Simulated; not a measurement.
AlH3O···SiH4

Input

```
crystal:
  periodic: [false, false, false]
  atoms:
    - { symbol: Al, position_ang: [0.558622, -1.687781, -0.68686] }
    - { symbol: O, position_ang: [1.401476, -0.386009, -1.585412] }
    - { symbol: H, position_ang: [-0.831854, -2.206369, -1.270488] }
    - { symbol: H, position_ang: [1.303845, -2.306616, 0.578073] }
    - { symbol: H, position_ang: [0.084708, 0.6403, -0.028755] }
    - { symbol: Si, position_ang: [-0.816634, 1.222588, 0.960987] }
    - { symbol: H, position_ang: [1.683711, 0.486834, -1.865074] }
    - { symbol: H, position_ang: [-0.019184, 1.95356, 2.005549] }
    - { symbol: H, position_ang: [-1.765533, 2.16812, 0.277561] }
    - { symbol: H, position_ang: [-1.599157, 0.115373, 1.61452] }
basis:
  gaussian: { orbitals: def2-SVP }
hamiltonian:
  xc: pbe
  dispersion: d4
relax:
  f_tol: 0.03
  max_steps: 50
output:
  orbitals: {}
```

Launched as:

```sh
dft run input.yaml --threads 2 --pin off --max-ram 3072MiB --backend cpu --events-out ev --progress --plain --runs-dir out
```

The fields are those of the run's last geometry, not of the input's.

Level of theory: RKS PBE-D4/def2-SVP.

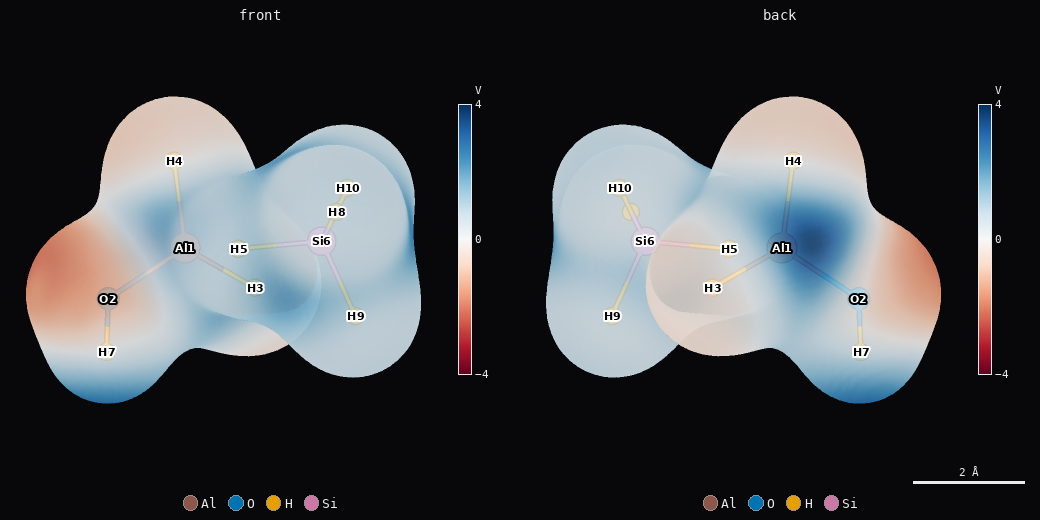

Figure 1. The electrostatic potential painted on the density surface at 0.004 e/bohr³, seen from the front and from behind; red is negative and blue positive.

Describe the electrostatic potential map.

Answer. The most negative region (about −1.9 V) lies over O2, the most positive (about +3.5 V) over Al1. O2 is a likely acceptor of a hydrogen bond.

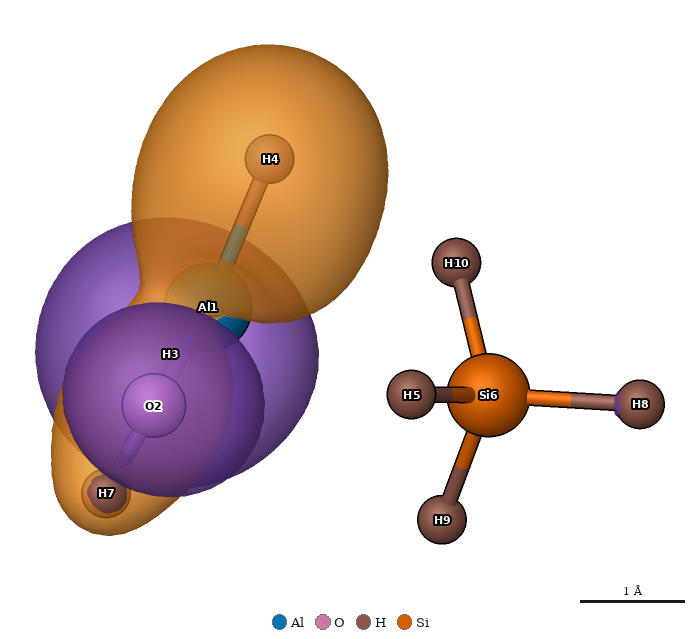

Figure 2. The HOMO at ±0.08 Å⁻³ᐟ² (orange and purple are the two phases), seen at a tilt.

What is the character of this orbital?

Answer. It lies mainly on H3 (about 30 %), O2 (about 25 %), Al1 (about 25 %) and H4 (about 15 %). Its energy is −6.67 eV.

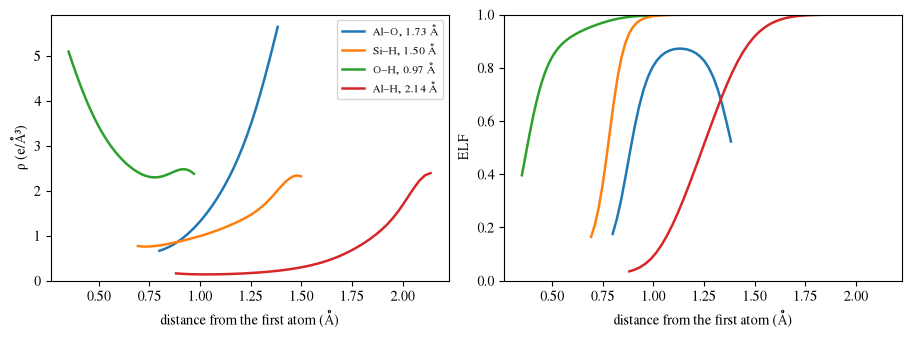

Figure 3. Electron density and electron localisation function along straight lines between neighbouring atoms. The curves leave out the atomic cores.

What can be read from the curves?

Answer. Al–O (1.73 Å): ρ at the midpoint is about 0.79 e/Å³; the ELF peaks at about 0.85 in the valence shell of O, 0.6 Å from its nucleus, and is about 0.40 at the midpoint.
Si–H (1.50 Å): ρ at the midpoint is about 0.76 e/Å³; the ELF climbs to about 1 towards the hydrogen, as it does in any bond to H.
O–H (0.97 Å): ρ is about 3.6 e/Å³ halfway; the ELF climbs to about 1 towards the hydrogen (an ordinary covalent bond to hydrogen).
Al1···H5 (2.14 Å): the density falls to about 0.14 e/Å³ on the way; the ELF climbs to about 1 towards the hydrogen.

The PBE-D4/def2-SVP relaxation behind this (10 atoms in its input) took 32 s of wall time on 2 threads of Intel Xeon Platinum 8259CL (Skylake/Cascade Lake), with a peak memory of 0.14 GiB. The host was shared, so the time is rough. The program was a development build.
